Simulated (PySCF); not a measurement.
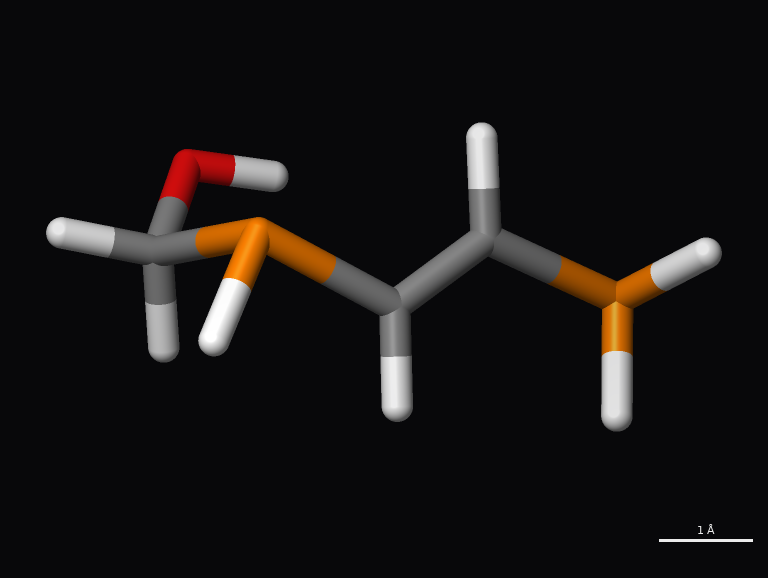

A stick model of a molecule. Colours: oxygen red, carbon grey, phosphorus orange, hydrogen white.

The computed structure is the end point of a GFN2-xTB optimisation. No frequency run is at hand to confirm it as a minimum.

Count the atoms of each element.

C₃H₈OP₂, 14 atoms: 3 carbon, 8 hydrogen, 1 oxygen and 2 phosphorus.

Write the SMILES.

OCP/C=C/P

Name some functional groups or characteristic bonds that it holds.

Among them: alcohol, alkene.

Give the symmetry (Schoenflies symbol).

C1.

More results for the same structure follow; atom numbers are the same in all pictures, views and colours differ.

### Shape

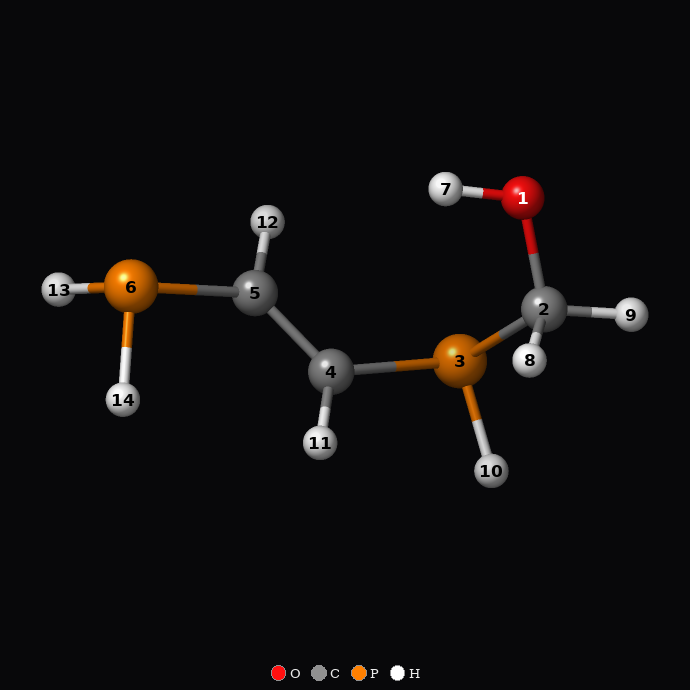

No frequency run is at hand to confirm it as a minimum.

Give the bond lengths.

```json
{"bond": "O1–C2", "length (Å)": "1.398", "order": "single"}
{"bond": "O1–H7", "length (Å)": "0.966", "order": "single"}
{"bond": "C2–P3", "length (Å)": "1.886", "order": "single"}
{"bond": "C2–H8", "length (Å)": "1.101", "order": "single"}
{"bond": "C2–H9", "length (Å)": "1.093", "order": "single"}
{"bond": "P3–C4", "length (Å)": "1.827", "order": "single"}
{"bond": "P3–H10", "length (Å)": "1.400", "order": "single"}
{"bond": "C4–C5", "length (Å)": "1.331", "order": "double"}
{"bond": "C4–H11", "length (Å)": "1.084", "order": "single"}
{"bond": "C5–P6", "length (Å)": "1.816", "order": "single"}
{"bond": "C5–H12", "length (Å)": "1.085", "order": "single"}
{"bond": "P6–H13", "length (Å)": "1.393", "order": "single"}
{"bond": "P6–H14", "length (Å)": "1.394", "order": "single"}
```

### Dipole moment

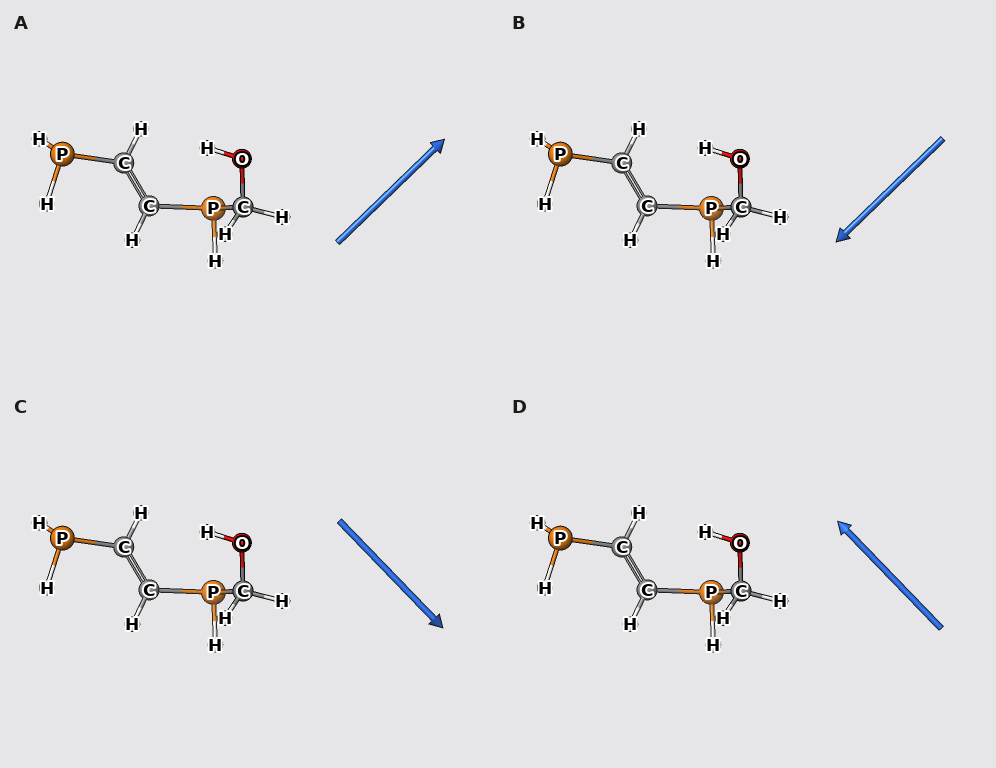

The same molecule four times, each with an arrow. No frequency run is at hand to confirm it as a minimum. Properties computed with B3LYP/pcJ-1, gas phase (PySCF 2.14.0).

Which arrow points along the dipole moment, from the negative to the positive end?

B. The dipole moment is 2.16 D.

### Spin–spin coupling

No frequency run is at hand to confirm it as a minimum. Method: B3LYP/pcJ-1 indirect spin-spin coupling, non-relativistic, gas phase (PySCF 2.14.0). Isotopes: 13C, 1H, 17O, 31P.

Give the spin–spin coupling constants of these pairs, with the number of bonds between them: P3/H11, P3/H8, P3/C5, C4/P6, P3/P6.

```csv
pair,bonds apart,J (Hz)
"P3, H11",2,−0.9
"P3, H8",2,−4.4
"P3, C5",2,36.3
"C4, P6",2,−3.3
"P3, P6",3,−13.9
```

### Quadrupole coupling

No frequency run is at hand to confirm it as a minimum. Electric field gradients from the ground-state density, B3LYP/pcJ-1 (PySCF 2.14.0), non-relativistic apart from any core potentials.

Give the largest field-gradient component, the quadrupole coupling constant and the asymmetry for 17O at O1 (Q = −25.6 mb), 2H at H7 (Q = 2.86 mb), 2H at H8 (Q = 2.86 mb), 2H at H9 (Q = 2.86 mb), 2H at H10 (Q = 2.86 mb).

| atom | V_zz (a.u.) | e²qQ/h (MHz) | η |
| --- | --- | --- | --- |
| O1 | −1.938 | 11.66 | 0.94 |
| H7 | 0.438 | 0.294 | 0.15 |
| H8 | 0.274 | 0.184 | 0.07 |
| H9 | 0.287 | 0.193 | 0.06 |
| H10 | 0.191 | 0.128 | 0.07 |

The geometry is semi-empirical. Around P such bond lengths and angles can be off by a tenth of an ångström or more and by several degrees, and values that hang on the shape move with them.

Time and hardware: the B3LYP/pcJ-1 indirect spin-spin coupling run behind this (14 atoms in its input) took 2 min of wall time on one thread (processor not recorded).
